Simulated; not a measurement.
# NaTl: candidate structures, part 2 of 4

Which of 2 starting structures gives the lowest energy for NaTl? Each is relaxed alike.

DFT PBE, scalar-relativistic, plane waves, PAW. The steps go on from the part before.

## 4. Candidate B: CoSn type (P6/mmm, No. 191)

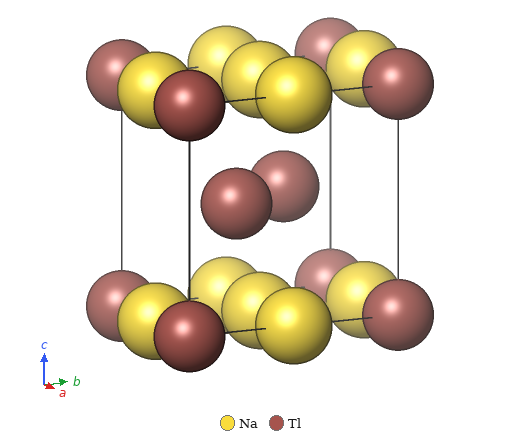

The start of candidate B, seen slightly off an axis (sodium yellow, thallium brown); 1×1×1 cells, with atoms on the faces drawn twice.

```cif
data_structure
_symmetry_space_group_name_H-M 'P6/mmm'
_symmetry_Int_Tables_number 191
_cell_length_a 6.2803
_cell_length_b 6.2803
_cell_length_c 5.0670
_cell_angle_alpha 90.000
_cell_angle_beta 90.000
_cell_angle_gamma 120.000
_cell_volume 173.08
loop_
_atom_site_label
_atom_site_type_symbol
_atom_site_symmetry_multiplicity
_atom_site_Wyckoff_symbol
_atom_site_fract_x
_atom_site_fract_y
_atom_site_fract_z
_atom_site_occupancy
Na1 Na 3 f 0.50000 0.00000 0.00000 1
Tl1 Tl 1 a 0.00000 0.00000 0.00000 1
Tl2 Tl 2 d 0.33333 0.66667 0.50000 1
```

## 5. Quick check of gap, pressure and forces (candidate B)

Contents of input.yaml:

```yaml
crystal:
  lattice:
    - [6.2802859109, 0.0, 0.0]
    - [-3.1401429554, 5.4388871419, 0.0]
    - [0.0, 0.0, 5.0670488599]
  atoms:
    - { symbol: Na, position: [0.5, 0.0, 0.0] }
    - { symbol: Na, position: [0.5, 0.5, 0.0] }
    - { symbol: Na, position: [0.0, 0.5, 0.0] }
    - { symbol: Tl, position: [0.0, 0.0, 0.0] }
    - { symbol: Tl, position: [0.3333333333, 0.6666666667, 0.5] }
    - { symbol: Tl, position: [0.6666666667, 0.3333333333, 0.5] }
basis:
  ecutwfc: 420
kpoints:
  mp_grid: { grid: [3, 3, 4] }
hamiltonian:
  xc: pbe
scf:
  occupations: { method: gaussian, width: 0.1 }
  lower_state_search: "off"
output:
  forces: true
  stress: true
  eigenvalues: true
```

On the command line:

```sh
dft run input.yaml --threads 1 --pin off --max-ram 2560MiB --backend cpu --events-out ev --progress --plain --runs-dir out
```

Log, shortened:

```text
[...]
SCF converged after 7 iterations
Free energy (F): -38790.750044 eV
[...]
E sigma→0 (E₀):  -38790.735896 eV
Entropy (-TS):   -0.028295 eV (-4.716 meV/atom)
Fermi energy:    6.320929 eV
[...]
--- Forces (eV/Å), atoms counted from 1 ---
  atom   1  Na     0.00000000     0.00000000     0.00000000
  atom   2  Na     0.00000000     0.00000000     0.00000000
  atom   3  Na    -0.00000000     0.00000000     0.00000000
  atom   4  Tl     0.00000000    -0.00000000     0.00000000
  atom   5  Tl    -0.00000000     0.00000000     0.00000000
  atom   6  Tl     0.00000000    -0.00000000     0.00000000
[...]
--- Stress (GPa, compression-positive) ---
        3.627278      -0.000000       0.000000
        0.000000       3.627278       0.000000
        0.000000       0.000000       2.283608
  P = ⅓ Tr σ = 3.1794 GPa (31.794 kbar)
--- Band table (eV; the first three rows and the last of 9) ---
[...]
```

It took 2.2 s on 1 thread of Intel Xeon 6975P-C (Granite Rapids), shared host; peak memory 0.43 GiB.

The probe gives pressure 3.2 GPa, largest force 0.00 eV/Å, gap on this mesh none (metal). By this gap the next run takes a mesh of 6×6×8.

(Continued in part 3 of 4.)
